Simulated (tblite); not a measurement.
# C2H7NOSi (SMILES O=CNC[SiH3]) at IPEA1-xTB

What is the energy change on altering one bond length of C2H7NOSi at IPEA1-xTB? 

The results are computed with tblite 0.8.0.

29 further runs of the same task are left out: 29 set aside as unsound or not needed.

## (1) The molecule

C2H7NOSi: 12 atoms, total charge 0, spin state singlet. As SMILES, `O=CNC[SiH3]`. The coordinates come from a GFN2-xTB relaxation. This is one conformer, not always the lowest.

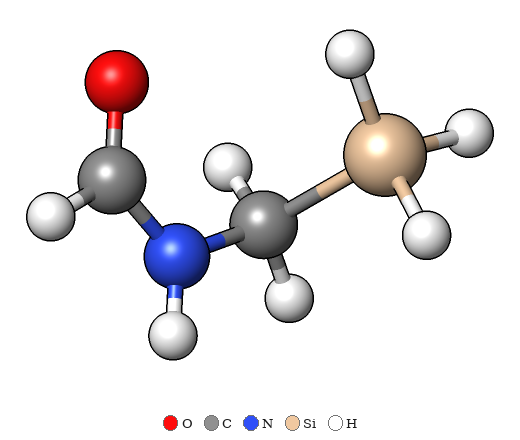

Viewed from a chosen angle; oxygen red, carbon grey, nitrogen blue, silicon light orange, hydrogen white.

## (2) Energy and gradient at IPEA1-xTB

Input file molecule.xyz:

```xyz
12

O     -1.043080     1.904500     0.265210
C     -0.130140     1.558260     0.976360
N      0.289450     0.293650     1.118210
C     -0.321470    -0.783130     0.359820
Si     0.170870    -0.722350    -1.493170
H      0.441720     2.265820     1.606270
H      1.109530     0.087450     1.662950
H     -0.041620    -1.726560     0.828170
H     -1.404580    -0.675710     0.451890
H      1.635010    -0.826440    -1.536010
H     -0.435290    -1.893160    -2.128770
H     -0.270390     0.517670    -2.110930
```

Input file job.py:

```python
import json
import numpy as np
from ase.io import read
from tblite.ase import TBLite
from ase.units import Debye

molecule = read("molecule.xyz")
start = molecule.get_positions()

molecule.calc = TBLite(method="IPEA1-xTB", accuracy=0.1, spin_polarization=1.0, verbosity=0)
print(f"Energy: {molecule.get_potential_energy():.6f} eV")
print(f"Dipole: {np.linalg.norm(molecule.get_dipole_moment()) / Debye:.4f} D")
print("Charges:", np.round(molecule.get_charges(), 4))
print("Forces (eV/angstrom):")
for a, F in zip(molecule, molecule.get_forces()):
    print(f"{a.symbol:<2} {F[0]:11.6f} {F[1]:11.6f} {F[2]:11.6f}")
json.dump(dict(energy=molecule.get_potential_energy(), forces=molecule.get_forces().tolist(), dipole=molecule.get_dipole_moment().tolist(), charges=molecule.get_charges().tolist(),
               symbols=molecule.get_chemical_symbols(), start=start.tolist(), final=molecule.positions.tolist()), open("results.json", "w"))
```

Started as:

```bash
$ python job.py
```

The program printed:

```text
Energy: -522.498544 eV
Dipole: 4.8069 D
Charges: [-0.3457  0.1837 -0.2084 -0.0207  0.1516  0.0562  0.1971  0.063   0.0617
 -0.05   -0.0461 -0.0425]
Forces (eV/angstrom):
O    -0.439309   -0.116230   -0.645791
C     0.563999    0.069566    0.540196
N     0.232362    0.366807   -0.094530
C    -0.084090   -0.171518   -0.847037
Si    0.260582    0.270481   -0.049441
H     0.000419   -0.118983   -0.012880
H     0.102298   -0.022971    0.160025
H    -0.088543   -0.220411    0.307639
H    -0.306184   -0.166051    0.327289
H    -0.744144    0.103670   -0.059262
H     0.280835    0.583428    0.184541
H     0.221776   -0.577789    0.189250
```

Run time: 0.6 s. Hardware: 1 thread of Intel Xeon, shared host.

## (3) The distorted shape, same level

Input file geom.xyz:

```xyz
12

O     -1.128843     1.798386     0.170742
C     -0.215903     1.452146     0.881892
N      0.203687     0.187536     1.023742
C     -0.407233    -0.889244     0.265352
Si     0.085107    -0.828464    -1.587638
H      0.441720     2.265820     1.606270
H      1.023767    -0.018664     1.568482
H     -0.127383    -1.832674     0.733702
H     -1.490343    -0.781824     0.357422
H      1.549247    -0.932554    -1.630478
H     -0.521053    -1.999274    -2.223238
H     -0.356153     0.411556    -2.205398
```

Input file run.py:

```python
# IPEA1-xTB energy and gradient
import json
import numpy as np
from tblite.interface import Calculator
from tblite.interface import symbols_to_numbers

symbols = list(map(str, np.loadtxt("geom.xyz", skiprows=2, usecols=0, dtype=str, ndmin=1)))
numbers = np.array(symbols_to_numbers(symbols))
positions = np.loadtxt("geom.xyz", skiprows=2, usecols=(1, 2, 3), ndmin=2) / 0.529177210903

xtb = Calculator("IPEA1-xTB", numbers, positions, charge=0, uhf=0)
xtb.set("verbosity", 0)
xtb.set("accuracy", 0.1)
xtb.add("spin-polarization", 1.0)
res = xtb.singlepoint()

print(f"E(total): {res.get('energy') * 27.211386:.8f} eV")
eps = np.atleast_2d(res.get("orbital-energies")) * 27.211386
occ = np.atleast_2d(res.get("orbital-occupations"))
filled = occ.sum(axis=0) if eps.shape[0] == 1 else occ[0]
homo = np.nonzero(filled > 0.5)[0].max()
print(f"HOMO {eps[0, homo]:.4f} eV")
if homo + 1 < eps.shape[1]:
    print(f"LUMO {eps[0, homo + 1]:.4f} eV, gap {eps[0, homo + 1] - eps[0, homo]:.4f} eV")
mu = res.get("dipole") * 2.541746
print(f"dipole: {np.linalg.norm(mu):.4f} D, components " + " ".join(f"{c:.4f}" for c in mu))
q = res.get("charges")
g = res.get("gradient")
print("atom     charge      dE/dx        dE/dy        dE/dz   (Eh/bohr)")
for i, s in enumerate(symbols):
    print(f"{s:<2}{i + 1:<3} {q[i]:9.4f} {g[i, 0]:12.7f} {g[i, 1]:12.7f} {g[i, 2]:12.7f}")
print(f"gradient norm {np.linalg.norm(g):.6f} Eh/bohr")
out = {k: np.asarray(res.get(k)).tolist() for k in ("energy", "gradient", "charges", "dipole", "orbital-energies", "orbital-occupations")}
out.update(symbols=symbols, positions=(positions * 0.529177210903).tolist())
json.dump(out, open("results.json", "w"))
```

Started as:

```bash
$ python run.py
```

The program printed:

```text
E(total): -522.09307422 eV
HOMO -11.3332 eV
LUMO -6.4835 eV, gap 4.8497 eV
dipole: 4.6936 D, components 2.7359 -2.8504 2.5338
atom     charge      dE/dx        dE/dy        dE/dz   (Eh/bohr)
O 1     -0.3346   -0.0057171    0.0000421   -0.0004657
C 2      0.1883   -0.0359837   -0.0378263   -0.0392801
N 3     -0.2059   -0.0069119   -0.0198531   -0.0025211
C 4     -0.0197    0.0023899    0.0028741    0.0169671
Si5      0.1534   -0.0053925   -0.0049689    0.0011218
H 6      0.0362    0.0413172    0.0539052    0.0458189
H 7      0.1934   -0.0019569    0.0005763   -0.0031059
H 8      0.0641    0.0016646    0.0039464   -0.0060778
H 9      0.0619    0.0058256    0.0033927   -0.0063184
H 10    -0.0493    0.0144795   -0.0020018    0.0011601
H 11    -0.0455   -0.0054177   -0.0113154   -0.0036213
H 12    -0.0422   -0.0042969    0.0112288   -0.0036777
gradient norm 0.111879 Eh/bohr
```

Wall time 0.14 s (1 thread of Intel Xeon, shared host).

## (4) Results

At IPEA1-xTB:

| quantity | value |
| --- | --- |
| first shape: total energy | -19.20147 Eh |
| first shape: dipole moment | 4.81 D |
| first shape: largest force on an atom | 0.868 eV/Å |
| distorted shape: total energy | -19.18657 Eh |
| distorted shape: dipole moment | 4.69 D |
| distorted shape: HOMO energy | -11.33 eV |
| distorted shape: LUMO energy | -6.48 eV |
| distorted shape: HOMO–LUMO gap | 4.85 eV |
| distorted shape: largest force on an atom | 4.213 eV/Å |
| energy change with the C2–H6 bond stretched from 1.107 to 1.273 Å | 0.405 eV |

With the C2–H6 bond stretched from 1.107 to 1.273 Å the energy rises by 0.41 eV (9.4 kcal/mol). The first shape isn't relaxed at this level, so the change isn't measured from a minimum. The largest force (first shape) is 0.87 eV/Å: the shape isn't a stationary point for this species at this level. Mulliken charges (first shape) run from -0.35 on O1 to +0.20 on H7.
